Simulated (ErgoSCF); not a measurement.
# A workflow on CH2N2 (cyanamide)

Aim: a series of 11 runs (BLYP/STO-3G, BLYP/3-21G, BLYP/6-31G, BLYP/6-31G*, BLYP/6-31G**, BLYP/6-311G**, BLYP/6-311G(2df,2pd), B3LYP/6-31G*) of CH2N2 (cyanamide). 

The calculation is run with ErgoSCF 3.8.

## Step 1: The molecule

CH2N2: 5 atoms, total charge 0, spin state singlet. As SMILES, `N#CN`. The shape is that of a GFN2-xTB optimisation.

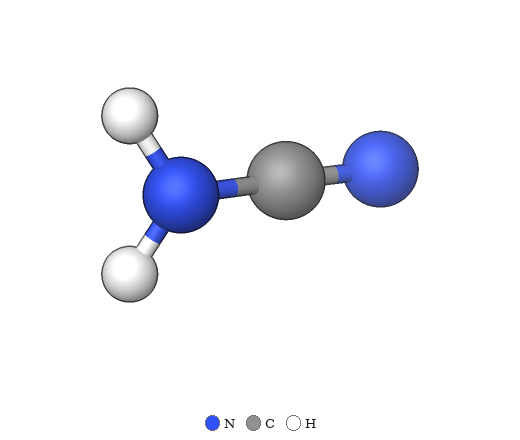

Viewed from a chosen angle; nitrogen blue, carbon grey, hydrogen white.

## Step 2: A single-point energy at BLYP/STO-3G (run 1)

ergo.in

```
set_nthreads(1)
molecule_inline
N      0.85918288    -2.39853488     2.51550893
C      0.39213707    -0.97810334     0.94905825
N     -0.04968090     0.60091401    -0.93057673
H     -1.69238203     0.36615333    -1.86852340
H      0.49074298     2.40957088    -0.66548595
EOF
basis = "STO-3G"
scf.convergence_threshold = 1e-06
scf.use_diagonalization = 1
scf.max_number_of_iterations = 70
tmpdir = "."
scf.output_mulliken_pop = 1
run "BLYP"
```

The basis set STO-3G is read from a file made from the Basis Set Exchange's data (not shown).

On the command line:

```console
ergo < ergo.in
```

Output:

```text
INMA ERGO version 3.8
[... 13 lines left out ...]
INDF Weighted mixed functional:
[... 40 lines left out ...]
INSC nuclearEnergy, energy_2el, energy = 60.027355, 112.422974, -146.502423
[... 36 lines left out ...]
INSC nuclearEnergy, energy_2el, energy = 60.027355, 110.718193, -146.747389
[... 35 lines left out ...]
INSC nuclearEnergy, energy_2el, energy = 60.027355, 110.673610, -146.750824
[... 33 lines left out ...]
INSC nuclearEnergy, energy_2el, energy = 60.027355, 110.665882, -146.750839
[... 36 lines left out ...]
INSC nuclearEnergy, energy_2el, energy = 60.027355, 110.665586, -146.750840
[... 34 lines left out ...]
INSC nuclearEnergy, energy_2el, energy = 60.027355, 110.665679, -146.750840
[... 28 lines left out ...]
RESC CONVERGED after  27 iterations.
[... 4 lines left out ...]
INSC SCF: dipole_moment_z [atomic units] =      -0.84908025
[... 6 lines left out ...]
INSC Sum of Mulliken atomic charges:      -0.0000000
```

Run time: 1.3 s. Hardware: 1 thread of Intel Xeon 6975P-C (Granite Rapids), shared host; peak memory 0.26 GiB.

## Step 3: A single-point energy at BLYP/3-21G (run 2)

ergo.in: that of step 2 with these lines changed.

```diff
@@ -8,3 +8,3 @@
 EOF
-basis = "STO-3G"
+basis = "3-21G"
 scf.convergence_threshold = 1e-06
```

The basis set 3-21G is read from a file made from the Basis Set Exchange's data (not shown).

On the command line:

```console
ergo < ergo.in
```

Output:

```text
INMA ERGO version 3.8
[... 13 lines left out ...]
INDF Weighted mixed functional:
[... 49 lines left out ...]
INSC nuclearEnergy, energy_2el, energy = 60.027355, 111.674597, -147.358123
[... 45 lines left out ...]
INSC nuclearEnergy, energy_2el, energy = 60.027355, 110.377692, -147.914069
[... 42 lines left out ...]
INSC nuclearEnergy, energy_2el, energy = 60.027355, 110.390102, -147.914463
[... 45 lines left out ...]
INSC nuclearEnergy, energy_2el, energy = 60.027355, 110.391095, -147.914474
[... 42 lines left out ...]
INSC nuclearEnergy, energy_2el, energy = 60.027355, 110.391101, -147.914474
[... 45 lines left out ...]
INSC nuclearEnergy, energy_2el, energy = 60.027355, 110.391096, -147.914474
[... 7 lines left out ...]
INSC SCF: dipole_moment_z [atomic units] =      -0.97497828
[... 6 lines left out ...]
INSC Sum of Mulliken atomic charges:      -0.0000000
```

Run time: 1.9 s. Hardware: 1 thread of Intel Xeon 6975P-C (Granite Rapids), shared host; peak memory 0.26 GiB.

Run 3 isn't shown in full; the table further down has it.

## Step 4: A single-point energy at BLYP/6-31G(d) (spherical functions) (run 4)

ergo.in: that of step 3 with these lines changed.

```diff
@@ -8,3 +8,3 @@
 EOF
-basis = "3-21G"
+basis = "6-31G*"
 scf.convergence_threshold = 1e-06
```

The basis set 6-31G* is read from a file made from the Basis Set Exchange's data (not shown).

On the command line:

```console
ergo < ergo.in
```

Output:

```text
INMA ERGO version 3.8
[... 7 lines left out ...]
INMA  convergence_threshold := 1e-06
[... 46 lines left out ...]
INSC nuclearEnergy, energy_2el, energy = 60.027355, 120.198776, -146.713064
[... 45 lines left out ...]
INSC nuclearEnergy, energy_2el, energy = 60.027355, 110.597248, -148.715036
[... 43 lines left out ...]
INSC nuclearEnergy, energy_2el, energy = 60.027355, 110.633834, -148.731006
[... 45 lines left out ...]
INSC nuclearEnergy, energy_2el, energy = 60.027355, 110.640043, -148.731452
[... 42 lines left out ...]
INSC nuclearEnergy, energy_2el, energy = 60.027355, 110.640053, -148.731453
[... 45 lines left out ...]
INSC nuclearEnergy, energy_2el, energy = 60.027355, 110.640080, -148.731453
[... 7 lines left out ...]
INSC SCF: dipole_moment_z [atomic units] =      -1.05368101
[... 6 lines left out ...]
INSC Sum of Mulliken atomic charges:      -0.0000000
```

Wall time 5.1 s (1 thread of Intel Xeon 6975P-C (Granite Rapids), shared host); peak memory 0.26 GiB.

Runs 5 to 10 aren't shown in full; the table further down has their settings and results.

## Step 5: The vertical excitations at B3LYP/6-31G(d) (spherical functions) (run 11)

input.ego

```
set_nthreads(1)
molecule_inline
N      0.85918288    -2.39853488     2.51550893
C      0.39213707    -0.97810334     0.94905825
N     -0.04968090     0.60091401    -0.93057673
H     -1.69238203     0.36615333    -1.86852340
H      0.49074298     2.40957088    -0.66548595
EOF
scf.use_diagonalization = 1
basis = "6-31G*"
scf.max_number_of_iterations = 70
scf.output_mulliken_pop = 1
lr.max_iterations = 40
tmpdir = "."
scf.convergence_threshold = 1e-06
XC.radint = 1e-13
get_excited_state "B3LYP-G" 4
```

The basis set 6-31G* is read from a file made from the Basis Set Exchange's data (not shown).

On the command line:

```console
ergo input.ego
```

Output:

```text
INMA ERGO version 3.8
[... 16 lines left out ...]
INDF Weighted mixed functional:
[... 51 lines left out ...]
INSC nuclearEnergy, energy_2el, energy = 60.027355, 112.881054, -148.359951
[... 43 lines left out ...]
INSC nuclearEnergy, energy_2el, energy = 60.027355, 110.489362, -148.703023
[... 45 lines left out ...]
INSC nuclearEnergy, energy_2el, energy = 60.027355, 110.537100, -148.774553
[... 41 lines left out ...]
INSC nuclearEnergy, energy_2el, energy = 60.027355, 110.537598, -148.774558
[... 43 lines left out ...]
INSC nuclearEnergy, energy_2el, energy = 60.027355, 110.537602, -148.774558
[... 16 lines left out ...]
INSC SCF: dipole_moment_y [atomic units] =       1.31547092
[... 28 lines left out ...]
INLR Converged 4 root 0.329976 with n=0.000447316
[... 3 lines left out ...]
ERMA Eigenvalue  4:     0.329975783 Tran.Mom.:    0.0928133501
```

On the terminal:

```text
Inline main molecule with 5 atoms.
Step  1: ssize:   8 |r|=    0.0501512 shift=  0.244819
Step  2: ssize:  16 |r|=    0.0239256 shift=  0.242756
Step  3: ssize:  24 |r|=    0.0102866 shift=  0.242327
Step  4: ssize:  32 |r|=   0.00335798 shift=  0.242264
Step  5: ssize:  40 |r|=   0.00111334 shift=  0.266021
Step  6: ssize:  46 |r|=    0.0033753 shift=  0.308673
Step  7: ssize:  50 |r|=   0.00110318 shift=  0.308666
Step  8: ssize:  54 |r|=      0.01079 shift=  0.330118
Step  9: ssize:  56 |r|=   0.00569855 shift=  0.330000
Step 10: ssize:  58 |r|=   0.00163656 shift=  0.329981
Step 11: ssize:  60 |r|=    0.0011817 shift=  0.329978
Step 12: ssize:  62 |r|=  0.000945437 shift=  0.329977
STATE 1 TRANSITION MOMENT:            0.0487288 ENERGY             6.592162 eV
STATE 2 TRANSITION MOMENT:           -0.0482405 ENERGY             7.238791 eV
STATE 3 TRANSITION MOMENT:           -0.0125805 ENERGY             8.399215 eV
STATE 4 TRANSITION MOMENT:           -0.0627645 ENERGY             8.979099 eV
STATE 1 TRANSITION MOMENT:            0.0456251 ENERGY             6.592162 eV
STATE 2 TRANSITION MOMENT:              0.10169 ENERGY             7.238791 eV
STATE 3 TRANSITION MOMENT:           -0.0320715 ENERGY             8.399215 eV
STATE 4 TRANSITION MOMENT:           -0.0590188 ENERGY             8.979099 eV
STATE 1 TRANSITION MOMENT:            0.0266944 ENERGY             6.592162 eV
STATE 2 TRANSITION MOMENT:           -0.0855255 ENERGY             7.238791 eV
STATE 3 TRANSITION MOMENT:            0.0769264 ENERGY             8.399215 eV
STATE 4 TRANSITION MOMENT:           -0.0345213 ENERGY             8.979099 eV
Eigenvalue  1:     0.242257469 Tran.Mom.:    0.0718939038
Eigenvalue  2:     0.266020670 Tran.Mom.:      0.14135963
Eigenvalue  3:     0.308665470 Tran.Mom.:    0.0842883305
Eigenvalue  4:     0.329975783 Tran.Mom.:    0.0928133501
```

Run time: 20 s. Hardware: 1 thread of Intel Xeon 6975P-C (Granite Rapids), shared host; peak memory 0.26 GiB.

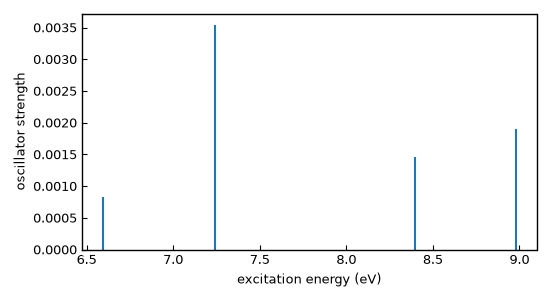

Vertical excitations as sticks.

The roots found:

```csv
excited state,energy (eV),strength
1,6.592,0.0008
2,7.239,0.0035
3,8.399,0.0015
4,8.979,0.0019
```

## Step 6: Overview of the runs

```csv
run,level,task,number of roots,lr max iter,energy (Eh),dipole moment (D),wall time
1,BLYP/STO-3G,energy,–,–,-146.750840,3.86,1.3 s
2,BLYP/3-21G,energy,–,–,-147.914474,4.40,1.9 s
3,BLYP/6-31G,energy,–,–,-148.691679,4.57,2.5 s
4,BLYP/6-31G* (spherical functions),energy,–,–,-148.731453,4.54,5.1 s
5,BLYP/6-31G** (spherical functions),energy,–,–,-148.738168,4.54,6.3 s
6,BLYP/6-311G**,energy,–,–,-148.790263,4.61,9.9 s
7,"BLYP/6-311G(2df,2pd)",energy,–,–,-148.799798,4.59,86 s
8,B3LYP/6-31G* (spherical functions),excited,4,40,-148.774563,4.60,16 s
9,B3LYP/6-31G* (spherical functions),excited,4,40,-148.774544,4.60,17 s
10,B3LYP/6-31G* (spherical functions),excited,4,40,-148.774558,4.60,18 s
11,B3LYP/6-31G* (spherical functions),excited,4,40,-148.774558,4.60,20 s
```

Convergence of the total energy with the radint, against the last and best point:

```csv
radint,from the best (mEh),wall time
1e-07,-0.005,16 s
1e-09,+0.014,17 s
1e-11,+0.000,18 s
1e-13,+0.000,20 s
```

Convergence of the dipole moment with the radint, against the last and best point:

```csv
radint,from the best (D),wall time
1e-07,+0.0001,16 s
1e-09,-0.0000,17 s
1e-11,+0.0000,18 s
1e-13,+0.0000,20 s
```

## Step 7: What came out

```
                                      quantity          value
            run 11, B3LYP/6-31G*: total energy  -148.77456 Eh
           run 11, B3LYP/6-31G*: dipole moment         4.60 D
run 11, B3LYP/6-31G*: lowest excitation energy        6.59 eV
```

In words: For the total energy to stay within 0.01 mEh of the best point, 1e-11 is the least that serves (18 s against 20 s). The dipole moment runs from 3.86 D (BLYP/STO-3G) to 4.61 D (BLYP/6-311G**). Basis or surroundings differ between these two runs. Totals of different functionals can't be ranked against each other. All runs together took 3.1 min, the longest 86 s.
